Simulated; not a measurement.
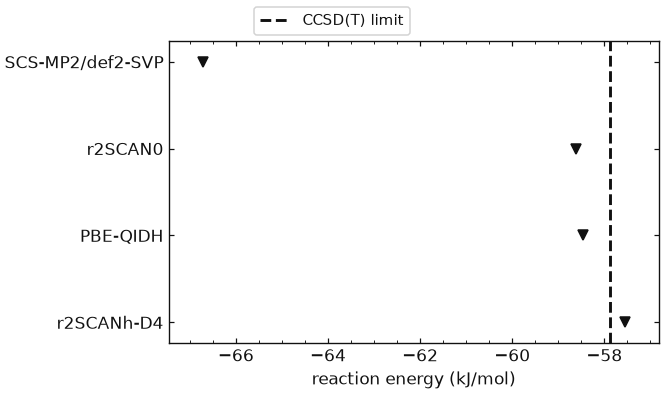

Electronic reaction energy of CH₃ClOSi (Cl[SiH]1CO1) + CH₄AlBrS ([CH3][Al]([SH])[Br]) → C₂H₆OSi (C[SiH]1CO1) + AlHSBrCl ([SH][Al]([Cl])[Br]) (SMILES in brackets) at several levels (functionals in def2-TZVPP unless a basis is named), isolated molecules at PBE0-D4 triple-zeta geometries, minima by their frequencies, no zero-point or thermal terms. The line is frozen-core CCSD(T) at the basis limit (MP2 extrapolated from triple and quadruple zeta, plus CCSD(T) less MP2 in a smaller set). PBE-QIDH holds a correlation term that converges slowly with the basis, so part of the distance to the limit is basis error. No dispersion term is added to r2SCAN0 and PBE-QIDH. The distance of SCS-MP2/def2-SVP to the limit includes basis error.

> Which level comes closest to the line (CCSD(T) limit), and which misses most?

Closest r2SCANh-D4 (−57.6 kJ/mol), against −57.9 kJ/mol; farthest SCS-MP2/def2-SVP (−66.7 kJ/mol).

> Give the values.

```
           level  kJ/mol  less CCSD(T) limit
SCS-MP2/def2-SVP   −66.7                −8.8
         r2SCAN0   −58.6                −0.7
        PBE-QIDH   −58.5                −0.6
      r2SCANh-D4   −57.6                 0.3
   CCSD(T) limit   −57.9                 0.0
```

Caveats: no scalar relativity up to krypton; outer-core shells are correlated without core-valence functions, which makes the correlated values less sure.
